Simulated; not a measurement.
**Frequency calculation, with input and output: C4H9I**

System: C4H9I (tert-butyl iodide), SMILES CC(C)(C)I.
Method: HF/STO-3G, RHF.

The geometry was optimised with HF/STO-3G. Figures and captions count atoms from 1; the log counts them from 0 in places.

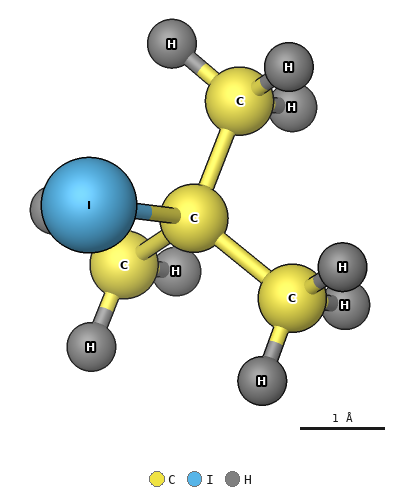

Fig. 1: The structure (ball-and-stick view, seen at a tilt). Bond lengths as drawn: C–C 1.55 Å, C–H 1.09 Å and C–I 2.16 Å.

## Input file
```yaml
crystal:
  periodic: [false, false, false]
  atoms:
    - symbol: C
      position_ang: [-1.356589, 0.498091, 0.274395]
    - symbol: C
      position_ang: [0.115058, 0.303652, -0.172778]
    - symbol: C
      position_ang: [1.010438, 0.052580, 1.067695]
    - symbol: C
      position_ang: [0.212852, -0.902472, -1.141912]
    - symbol: I
      position_ang: [0.791904, 2.089920, -1.189172]
    - symbol: H
      position_ang: [-1.448327, 1.337955, 0.956105]
    - symbol: H
      position_ang: [-2.002806, 0.674016, -0.579987]
    - symbol: H
      position_ang: [-1.701588, -0.397039, 0.785828]
    - symbol: H
      position_ang: [0.955897, 0.885449, 1.761862]
    - symbol: H
      position_ang: [2.046943, -0.088221, 0.777270]
    - symbol: H
      position_ang: [0.674349, -0.844223, 1.582121]
    - symbol: H
      position_ang: [-0.126235, -1.802879, -0.635816]
    - symbol: H
      position_ang: [1.236828, -1.058265, -1.467053]
    - symbol: H
      position_ang: [-0.408702, -0.748553, -2.018550]
basis:
  gaussian:
    orbitals: STO-3G
hamiltonian:
  xc: hf
phonons:
  temperatures:
    t_min: 298.15
    t_max: 298.15
    t_step: 1
```

Launched with:
```bash
dft run molecule.yaml --threads 1 --pin off --max-ram 3480MiB --events-out events.jsonl --progress --plain --runs-dir runs
```

## The program's output
```
Functional definition: HF
  name "HF"
  exchange = exact_x
  correlation = 0
749 factors; integrals over basis functions are off by at most 1.7e-5 eV
mean field evaluation 1: about -190629.3525 eV, gradient 2.1e1 eV
mean field evaluation 2: about -190629.5704 eV, gradient 2.1e1 eV
mean field evaluation 4: about -190631.4704 eV, gradient 1.7e0 eV
mean field evaluation 8: about -190631.4852 eV, gradient 2.8e-4 eV
mean field -190631.48516178 eV, -7005.5778650338 hartree, gradient 1.9e-5 eV, S^2 0.000000; 0 other end points of the search recorded, 0 dependent functions left out
the calculation of the forces begins
reference -190631.48516178 eV, -7005.5778650338 hartree; 43, 43 occupied and 13, 13 virtual orbitals, 749 factors
these checks for a lower state are left out or cut short: stability, starts, cluster_reference, orbital_swaps, neighbouring_geometries, increment
749 factors; integrals over basis functions are off by at most 1.7e-5 eV
mean field evaluation 16: about -190631.4849 eV, gradient 2.0e-4 eV
mean field -190631.48494259 eV, -7005.5778569789 hartree, gradient 1.4e-6 eV, S^2 0.000000; 0 other end points of the search recorded, 0 dependent functions left out
[... from here on the field's lines of each further geometry are left out, up to the last ...]
the calculation of the forces begins
reference -190631.48505954 eV, -7005.5778612766 hartree; 43, 43 occupied and 13, 13 virtual orbitals, 749 factors
these checks for a lower state are left out or cut short: stability, starts, cluster_reference, orbital_swaps, neighbouring_geometries, increment
749 factors; integrals over basis functions are off by at most 1.7e-5 eV
mean field -190631.48505903 eV, -7005.5778612578 hartree, gradient 1.4e-6 eV, S^2 0.000000; 0 other end points of the search recorded, 0 dependent functions left out
the calculation of the forces begins
reference -190631.48505903 eV, -7005.5778612578 hartree; 43, 43 occupied and 13, 13 virtual orbitals, 749 factors
Total energy: -190631.48516178 eV, -7005.5778650338 hartree
Atom 0 at    -1.356589     0.498091     0.274395 Å, force    -0.000702     0.000205     0.000187 eV/Å
Atom 1 at     0.115058     0.303652    -0.172778 Å, force     0.000597     0.001445    -0.000869 eV/Å
Atom 2 at     1.010438     0.052580     1.067695 Å, force     0.000473    -0.000055     0.000545 eV/Å
Atom 3 at     0.212852    -0.902472    -1.141912 Å, force     0.000060    -0.000468    -0.000488 eV/Å
Atom 4 at     0.791904     2.089920    -1.189172 Å, force    -0.000326    -0.000834     0.000487 eV/Å
Atom 5 at    -1.448327     1.337955     0.956105 Å, force     0.000380    -0.000038     0.000002 eV/Å
Atom 6 at    -2.002806     0.674016    -0.579987 Å, force     0.000297    -0.000121    -0.000208 eV/Å
Atom 7 at    -1.701588    -0.397039     0.785828 Å, force     0.000119    -0.000340     0.000096 eV/Å
Atom 8 at     0.955897     0.885449     1.761862 Å, force    -0.000305     0.000121    -0.000178 eV/Å
Atom 9 at     2.046943    -0.088221     0.777270 Å, force    -0.000131    -0.000033    -0.000359 eV/Å
Atom 10 at     0.674349    -0.844223     1.582121 Å, force    -0.000258    -0.000264    -0.000017 eV/Å
Atom 11 at    -0.126235    -1.802879    -0.635816 Å, force    -0.000125    -0.000116     0.000315 eV/Å
Atom 12 at     1.236828    -1.058265    -1.467053 Å, force     0.000080     0.000227     0.000287 eV/Å
Atom 13 at    -0.408702    -0.748553    -2.018550 Å, force    -0.000158     0.000271     0.000200 eV/Å
Dipole moment:    -0.142117    -0.375061     0.213412 e Å
Vibrations: 268.03 283.46 283.47 315.69 315.70 324.25 428.86 428.86 611.71 983.66 1126.57 1126.58 1163.86 1244.61 1244.61 1431.76 1492.59 1492.59 1725.23 1725.24 1745.03 1819.97 1821.40 1821.41 1831.04 1831.04 1834.83 3566.49 3566.49 3567.21 3744.38 3744.38 3746.55 3757.90 3760.29 3760.30 cm⁻¹, zero-point energy 3.963530 eV
```

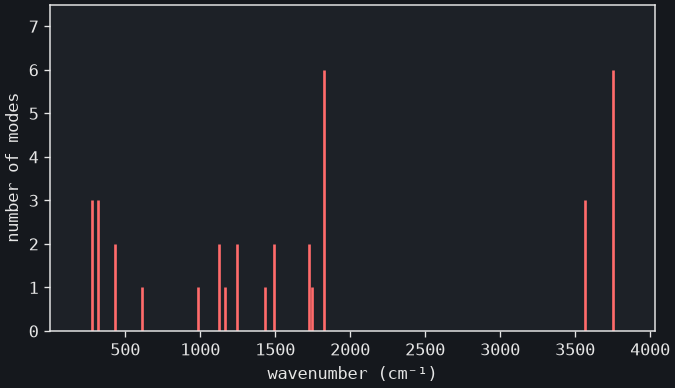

Fig. 2: Harmonic vibrational wavenumbers from the force constants; neighbouring modes closer than 16 cm⁻¹ are counted in one stick. 36 modes from 268 to 3760 cm⁻¹, none imaginary.

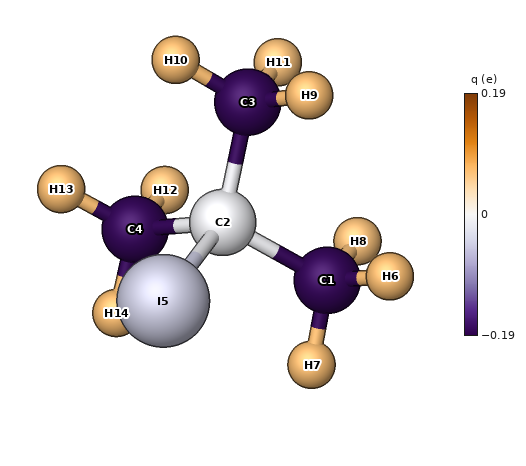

Fig. 3: Mulliken charges, as the colour of each atom (ball-and-stick view, seen at a tilt; atoms are numbered from 1 in the order of the input; Mulliken charges depend strongly on the basis). By element: C −0.18 to −0.01, I −0.05 and H +0.06 to +0.07 e.

## Results in brief

| quantity | value |
| --- | --- |
| outcome | converged |
| total energy | −7005.577865 hartree |
| basis functions | 56 |
| largest force | 0.002 eV/Å |
| zero-point energy | 0.145657 hartree |
| dipole moment | 2.18 D |
| wavenumbers, lowest and highest | 268 and 3760 cm⁻¹ |
| hardware | 1 thread of Arm Neoverse V2, 24 GiB of memory available, shared host |
| wall time | 2.4 min |
| peak memory | 0.14 GiB |
